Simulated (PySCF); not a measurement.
## Run report: SiH₂, EPR calculation

- system: SiH₂, multiplicity 3
- method: UKS B3LYP, IGLO-III on Si, pcH-1 on H, non-relativistic, mean-field spin-orbit, GIAO (PySCF 2.14.0)

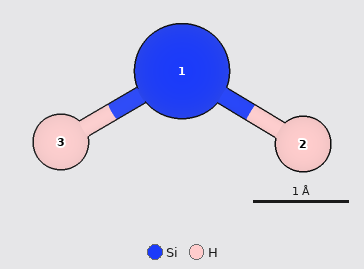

**Figure 1.** The input geometry (ball-and-stick view, seen on its broad side; atoms are numbered from 1 in the order of the input). Bond lengths as drawn: H–Si 1.49 Å.

### Input
```
{"job": {"kind": "epr"}, "charge": 0, "multiplicity": 3}
Si    -0.107735    -0.390701     0.314867
H     -0.061698     1.019129     0.805666
H      0.166154    -0.664885    -1.127632
```

The first line tells a small driver script what to run in PySCF; the rest is the geometry in Å.

Run on 1 CPU thread, shared host.

Launch command:
```bash
OMP_NUM_THREADS=1 python <driver script> task.json out
```

### Output
```
UKS, coarse grid
  cycle   1  E = -290.60131931  |g| = 1.11e-01
  cycle   2  E = -290.60556161  |g| = 6.29e-02
  cycle   3  E = -290.60691131  |g| = 9.18e-03
  cycle   4  E = -290.60698669  |g| = 1.31e-03
  cycle   5  E = -290.60698973  |g| = 5.38e-04
UKS, final grid
  cycle   1  E = -290.60699196  |g| = 3.08e-04
  cycle   2  E = -290.60699202  |g| = 2.34e-04
  cycle   3  E = -290.60699205  |g| = 3.47e-05
  cycle   4  E = -290.60699206  |g| = 1.34e-05
internal stability: stable
E = -290.60699206 Eh   <S^2> = 2.0018 (exact 2.0000)
g shifts (ppm)      1          2          3
  rmc          -121       -121       -121
  gc             34         23         18
  oz_so        -586        972       1143
  total        -673        874       1040
hyperfine (MHz)  atom isotope    a_iso     a_fc   dipolar eigenvalues
    0  29Si    -455.09    -456.55    -67.93    -20.62     88.54
    1    1H      77.11      77.10     -6.72     -1.36      8.09
    2    1H      77.12      77.11     -6.72     -1.36      8.09
zero-field splitting (cm-1)  D = -8.7807  E = -0.0321  (spin-spin 0.1845, spin-orbit -8.9653)
```

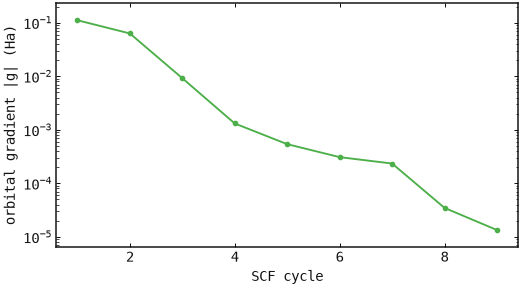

**Figure 2.** Convergence of the self-consistent field: orbital gradient |g| against the SCF cycle. All cycles printed in the log are drawn one after another.

### Summary

```json
{"quantity": "outcome", "value": "converged"}
{"quantity": "total energy", "value": "−290.606992 hartree"}
{"quantity": "⟨S²⟩", "value": "2.002"}
{"quantity": "isotropic g", "value": "2.0027"}
{"quantity": "wall time", "value": "2.6 s"}
{"quantity": "peak memory", "value": "0.26 GiB"}
```

Hardware: one thread of Arm Neoverse V1. The machine was shared with other jobs.
